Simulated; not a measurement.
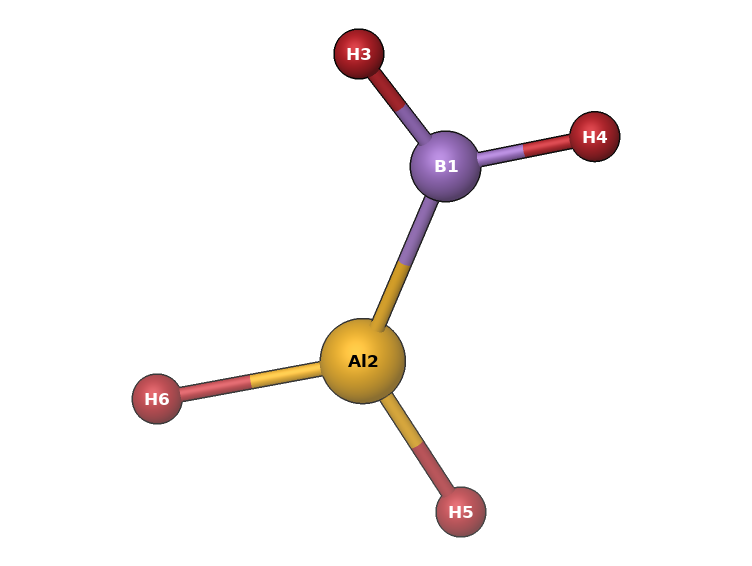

The picture comes from a calculation with the program.

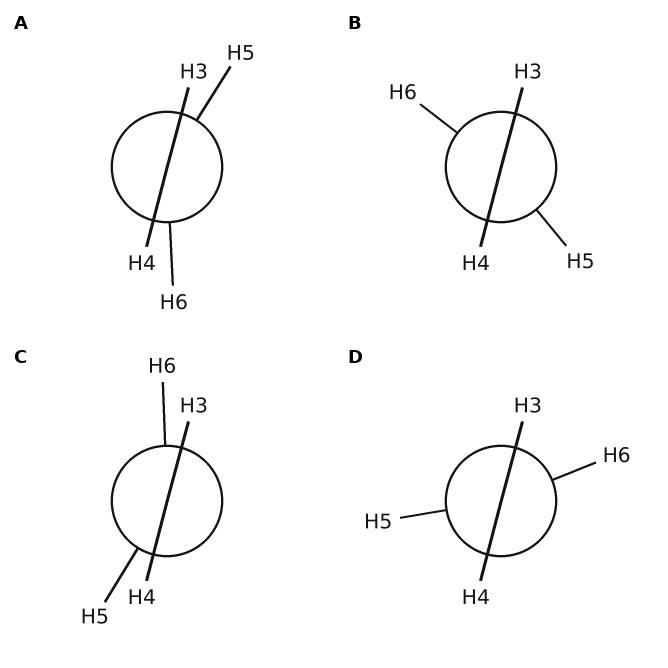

Depth is shown by fading: the farther an atom, the more it takes the colour of the background. Bonds that would overlap in a projection are set slightly apart. Geometry: atoms displaced at random (about 0.07 Å) from a stationary point of GFN2-xTB.

Question: Which Newman projection shows the view along B1–Al2, with B1 in front?

Answer: C. The torsion angle H3–B1–Al2–H5 is −175°, antiperiplanar (anti).

Timing: the CCSD(T)/def2-TZVPP run behind this (6 atoms in its input) took 7 s of wall time on 4 threads (processor not recorded). The program was a development build.
